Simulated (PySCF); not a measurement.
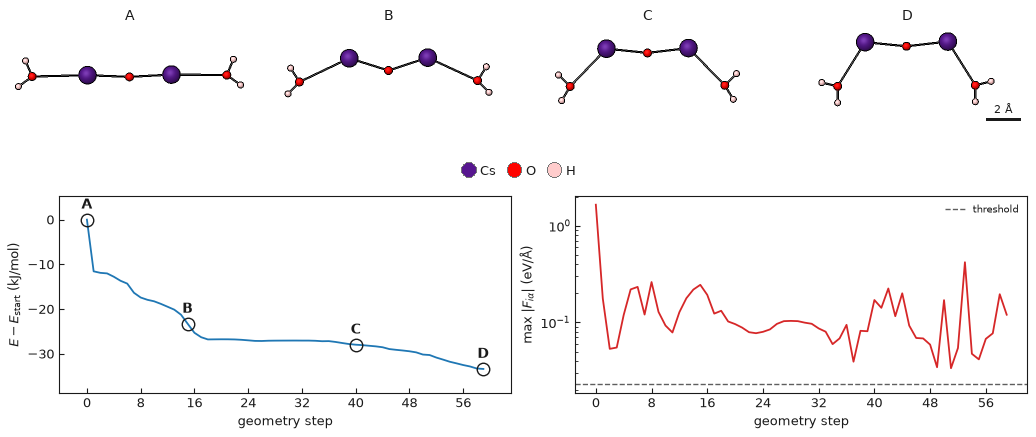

Frames of a relaxation of Cs₂H₄O₃, marked on the history of the run. Style: ball-and-stick. Shown face on.

The start is a saddle point found before, displaced along its imaginary mode.

These are results of PySCF, RKS BP86, Cs def2-SVP with ECP46, O def2-SVP, H def2-SVP; non-relativistic Hamiltonian with scalar-relativistic core potentials; density fitting, not measurements. Settings: symmetry kept (C2v).

Describe the path.

Answer. The relaxation stopped without meeting its thresholds, so the last structure isn't shown to be converged. The largest moves after the best rigid fit, 2.72 Å, are those of H atoms. Largest moves by element: H 2.72 Å, Cs 1.97 Å, O 1.82 Å. Among the contacts that change: Cs–O 3.321 → 3.091 Å, H–O 1.017 → 0.979 Å, Cs–O 2.519 → 2.493 Å. Bond angles that change, for instance: O–Cs–O 176.4° → 116.2°, Cs–O–Cs 174.6° → 167.9°, Cs–O–H 111.9° → 108.7°. The energy falls by 33.4 kJ/mol in 59 geometry steps. Largest force component: 1.7 eV/Å at the start, 0.12 eV/Å at the end. From step 0 to 15: Cs atoms move most (1.02 Å), energy −23.3 kJ/mol. From step 15 to 40: an O atom moves most (1.05 Å), energy −4.67 kJ/mol. From step 40 to 59: H atoms move most (1.03 Å), energy −5.42 kJ/mol.

```
step  E − E(0), kJ/mol  largest force component, eV/Å
   0              0.00                         1.6537
   1            -11.56                         0.1766
   2            -11.90                         0.0533
   3            -12.02                         0.0550
   4            -12.77                         0.1195
   5            -13.67                         0.2198
   6            -14.30                         0.2333
   7            -16.36                         0.1207
   8            -17.42                         0.2619
   9            -17.93                         0.1286
  10            -18.26                         0.0929
  13            -20.13                         0.1781
  15            -23.29                         0.2451
  18            -26.79                         0.1321
  20            -26.76                         0.0962
  23            -26.87                         0.0774
  25            -27.12                         0.0847
  28            -27.06                         0.1038
  31            -27.04                         0.0969
  33            -27.05                         0.0802
  36            -27.17                         0.0945
  38            -27.59                         0.0819
  41            -28.06                         0.1417
  44            -28.54                         0.2003
  46            -29.11                         0.0691
  49            -29.68                         0.0344
  51            -30.28                         0.0336
  54            -31.78                         0.0474
  56            -32.52                         0.0676
  59            -33.39                         0.1203
```

Time and hardware: the PySCF run behind this (9 atoms in its input) lasted 4.2 min of wall time on 2 threads of Arm Neoverse V1. The host was shared, so the time is rough.
